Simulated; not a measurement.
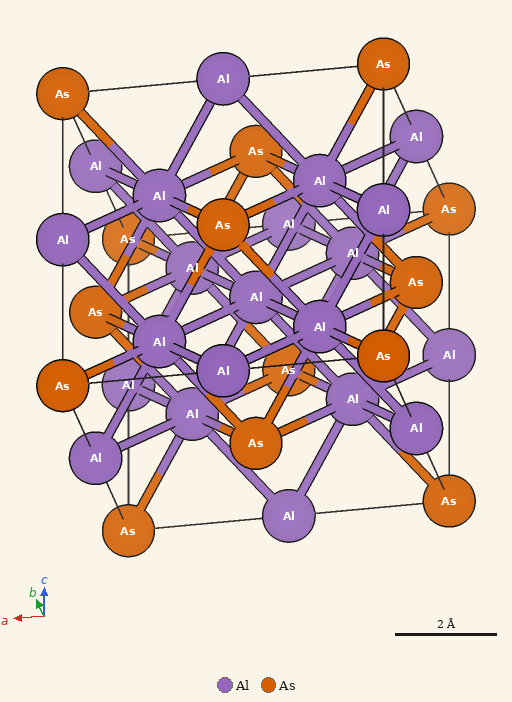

Fig. 1: The input geometry (ball-and-stick view of the cell 4 times as large as that of the calculation, set on its symmetry axes, seen at an oblique angle). Near neighbours in the crystal (not all of them lie inside the picture): Al has 8 Al at 2.81 Å; Al has 4 Al at 2.81 Å and 4 As at 2.81 Å; As has 8 Al at 2.81 Å.

# Single-point calculation of Al$_{3}$As (charge +10)

System: Al$_{3}$As (Fm-3m, 4 atoms in the cell, total charge +10).
Method: DFT, r2SCAN, plane waves, PAW, no spin polarisation.

The structure was made by swapping elements on the sites of another compound; it need not be a known phase. Some settings of this run were made unusual or wrong on purpose.

## Input file
```yaml
crystal:
  lattice:
    - [0.0, 3.2483245193, 3.2483245193]
    - [3.2483245193, 0.0, 3.2483245193]
    - [3.2483245193, 3.2483245193, 0.0]
  atoms:
    - { symbol: Al, position: [0.5, 0.5, 0.5] }
    - { symbol: Al, position: [0.25, 0.25, 0.25] }
    - { symbol: Al, position: [0.75, 0.75, 0.75] }
    - { symbol: As, position: [0.0, 0.0, 0.0] }
basis:
  ecutwfc: 500
kpoints:
  mp_grid: { grid: [12, 12, 12] }
hamiltonian:
  xc: r2scan
scf:
  occupations: { method: gaussian, width: 0.1 }
  max_iter: 100
output:
  forces: true
  eigenvalues: true
  stress: true
total_charge: 10
```

Run on 1 thread of Intel Xeon (Sapphire Rapids), 176 GiB of memory available, shared host.

Launched with:
```bash
dft run input.yaml --threads 1 --pin off --max-ram 2560MiB --backend cpu --events-out ev --progress --plain --runs-dir out
```

## Output
```
Engine: dft, x86_64-unknown-linux-gnu
Pseudopotentials: kind: paw
Pseudopotential: Al, paw, valence charge 3, recommended cutoff 500 eV (meta_gga), Al.paw
Pseudopotential: As, paw, valence charge 15, recommended cutoff 500 eV (meta_gga), As.paw
Functional definition: r2SCAN
  parameter k0 = 0.174
  parameter k1 = 0.065
  parameter a1 = 4.9479
  exchange = r2scan_x(k0 = k0, k1 = k1, a1 = a1)
  correlation = r2scan_c
Crystal: 4 atoms, lattice volume = 68.550 Å³
Basis set: ecut = 500 eV, 1807 PW (Γ), exchange–correlation on 144×144×144 points (64 copies of the dense FFT grid, shifted against one another)
Bands: 11, of which v1, the nominal top of the filled ones, is band 7 counted from 1 (6 counted from 0)
Symmetry: 48 space group operations
Space group: Fm-3m (ITA 225), of the structure as read, at distance tolerance 4.1e-5 Å
k-points: 72 of 1728
Non-local potential: Al, projectors of the file, l = 0: 2, l = 1: 2, l = 2: 1
Non-local potential: As, projectors of the file, l = 0: 2, l = 1: 2, l = 2: 3, l = 3: 1
PAW form: soft (Blöchl's): semilocal exchange-correlation on the pseudo side does not see the compensation charge
PAW frozen core: Al, regenerated for the run's functional (the file was generated under x = pbe(κ = 0.804, μ = 0.2195149727645171), c = pbe(β = 0.06672455060314922))
PAW frozen core: As, regenerated for the run's functional (the file was generated under x = pbe(κ = 0.804, μ = 0.2195149727645171), c = pbe(β = 0.06672455060314922))
PAW one-centre angular grid: Al, 302 points (default); XC on 160 Gauss nodes
PAW one-centre angular grid: As, 590 points (default); XC on 160 Gauss nodes
Initial density: superposition of atomic densities (neutral atoms scaled as one to the charged cell's electrons: chi_scale 0, normalization atom), corrected by the library's trained network
Initial wavefunctions: pseudopotential atomic-orbital guess
Functional: x = r2scan, c = r2scan; τ floored in thin density (d = 2e-4 eV/Å³)
SCF iter   1: F=—  HF=-6777.302939 eV  |F-HF|=—  |Δ(HF+E_count)|=         —  Δρ=7.83e-1  dr2=4.07e2  dr2_τ=2.82e-1  ethr=1.77e-3  ⟨swp⟩=12.1  Hψ=20109  notcnv=0
automatic band count: the SCF goes on with 15 bands, as 11 were too few: the levels above may hold too much charge
preconditioner: auto → none  [insulator: Δε(μ)=6.064 eV  Ē_g=8.976 eV  σ=0.100 eV  W_gap=0.53  n_scr=14 (ndim 8)  ℏωp=9.0 eV  f_vac=0.000  D(μ)=31.09/eV (n_scr^D=868)  ε∞_Penn≈2.0]
SCF iter   2: F=—  HF=-6565.992701 eV  |F-HF|=—  |Δ(HF+E_count)|=    2.11e2  Δρ=1.80e-1  dr2=2.49e1  dr2_τ=2.81e-1  ethr=1.77e-3  ⟨swp⟩=8.5  Hψ=6613  notcnv=0  defer=14
SCF iter   3: F=—  HF=-6558.171994 eV  |F-HF|=—  |Δ(HF+E_count)|=    7.82e0  Δρ=6.71e-2  dr2=1.41e0  dr2_τ=1.12e-2  ethr=1.77e-3  ⟨swp⟩=7.8  Hψ=4679  notcnv=0  defer=75
SCF iter   4: F=—  HF=-6558.184684 eV  |F-HF|=—  |Δ(HF+E_count)|=   1.27e-2  Δρ=2.46e-2  dr2=1.79e-1  dr2_τ=1.43e-3  ethr=1.77e-3  ⟨swp⟩=5.9  Hψ=3318  notcnv=0  defer=128
SCF iter   5: F=—  HF=-6558.249005 eV  |F-HF|=—  |Δ(HF+E_count)|=   6.43e-2  Δρ=1.21e-3  dr2=1.14e-3  dr2_τ=2.54e-5  ethr=1.28e-3  ⟨swp⟩=3.4  Hψ=2283  notcnv=0  defer=134
SCF iter   6: F=—  HF=-6558.251574 eV  |F-HF|=—  |Δ(HF+E_count)|=   2.57e-3  Δρ=1.04e-3  dr2=2.36e-4  dr2_τ=3.27e-6  ethr=8.16e-6  ⟨swp⟩=2.0  Hψ=2029  notcnv=0  defer=136
SCF iter   7: F=—  HF=-6558.251870 eV  |F-HF|=—  |Δ(HF+E_count)|=   2.95e-4  Δρ=6.65e-5  dr2=4.06e-6  dr2_τ=3.12e-8  ethr=1.69e-6  ⟨swp⟩=2.9  Hψ=1646  notcnv=0  defer=136
SCF iter   8: F=—  HF=-6558.251872 eV  |F-HF|=—  |Δ(HF+E_count)|=   2.22e-6  Δρ=8.83e-6  dr2=2.54e-8  dr2_τ=2.85e-10  ethr=7.14e-10  ⟨swp⟩=10.2  Hψ=10162  notcnv=0
SCF iter   9: F=-6558.251872 eV  HF=-6558.251872 eV  |F-HF|=1.27e-9  |Δ(HF+E_count)|=   1.13e-7  Δρ=4.80e-7  dr2=1.22e-10  dr2_τ=3.38e-12  ethr=1.82e-10  ⟨swp⟩=2.9  Hψ=3894  notcnv=0
SCF 1 converged in 9 iterations: F = -6558.251872 eV  dr2 = 1.22e-10
  greatest PAW one-centre occupation: 0.999 electrons in one spin orbital (limit 2), on the As atom at site 3 (counted from 0), in its partial waves of l = 2
SCF converged after 9 iterations
Free energy (F): -6558.251872 eV
Harris-Foulkes:  -6558.251872 eV  (|F-HF|=1.27e-9)
Internal energy: -6558.246382 eV  (E = F + TS)
E sigma→0 (E₀):  -6558.249127 eV
Entropy (-TS):   -0.005490 eV (-1.373 meV/atom)
Fermi energy:    5.321570 eV
--- Per-component energies (eV) ---
  E_band       = -285.449811
  E_kinetic    = 69.886050
  E_local      = -2156.921961  (includes V_loc(G=0)·N_el)
  E_nonlocal   = -661.578770
  E_hartree    = 1153.138554
  E_xc         = -95.307097
  E_vxc        = -55.314611  (∫ρ·V_xc dr)
  E_paw        = -3262.989185  (= ΣΔE_a)
  E_vpaw       = 209.102940  (= ΣTr[D̂ρ^β])
  E_aug_tail   = -0.000006  (compensation charges beyond the density's cutoff)
  E_vtau       = 3.099507  (kinetic-family band-sum trace: ∫τ·v_τ [+ j·A + Jᵃ·Aᵃ] dr)
  E_ewald      = -1602.836235
  E_core_change = -1.637732  (= ΣΔE_core)
  E_smearing   = -0.005490  (= −TS)
  E_closure    = -0.000000  (closes the sum)
  E_deformation_potential = 158.297833  (in the stress; not in F)
  Σ components = -6558.251872   (vs F -6558.251872, Δ=0.00e0)
--- Forces (eV/Å), atoms counted from 1 ---
  atom   1  Al     0.00000000     0.00000000     0.00000000
  atom   2  Al     0.00000000     0.00000000     0.00000000
  atom   3  Al    -0.00000000    -0.00000000     0.00000000
  atom   4  As     0.00000000    -0.00000000     0.00000000
  max |Σ_I F_I| component: 1.39e-17 eV/Å
--- Stress (GPa, compression-positive) ---
      122.962504       0.000000       0.000000
       -0.000000     122.962504       0.000000
       -0.000000       0.000000     122.962504
  P = ⅓ Tr σ = 122.9625 GPa (1229.625 kbar)
--- Band table (eV; the first three rows and the last of 72) ---
  k-point 0: bands = ["-29.0686", "-29.0686", "-29.0686", "-29.0591", "-29.0591", "-2.6238", "7.0450", "8.2382", "8.2382", "8.2382", "12.3195", "12.3195", "12.3195", "13.7647", "14.3356"]
  k-point 1: bands = ["-29.0686", "-29.0686", "-29.0686", "-29.0591", "-29.0591", "-2.5861", "6.5915", "8.1962", "8.1962", "8.5750", "12.0261", "12.4095", "12.4095", "13.9919", "14.0414"]
  k-point 2: bands = ["-29.0686", "-29.0686", "-29.0686", "-29.0591", "-29.0591", "-2.4786", "5.8105", "8.0917", "8.0917", "8.9448", "11.8417", "12.4844", "12.4844", "13.5833", "13.7893"]
  k-point 71: bands = ["-29.0686", "-29.0686", "-29.0684", "-29.0591", "-29.0591", "-1.7275", "5.1535", "5.1535", "5.6676", "10.2619", "11.6178", "12.4279", "12.4279", "15.8044", "15.8044"]
```

## What the run reported

| quantity | value |
| --- | --- |
| outcome | converged |
| space group (tolerance 0.01 Å) | Fm-3m (225) |
| electrons treated | 14 |
| free energy | −6558.2519 eV |
| Fermi energy | 5.322 eV |
| gap on the k-point mesh | none (metallic) |
| pressure | 122.96 GPa |
| largest force (length of the vector) | under 0.001 eV/Å |
| wall time | 15 s |
| peak memory | 0.63 GiB |

## Diagnosis

The input was spoiled on purpose: a charge that the system can't hold (`total_charge`). The cell cannot bind or give up so many electrons; the background charge dominates. The program still converged, but the numbers can't be taken as results for the intended system.
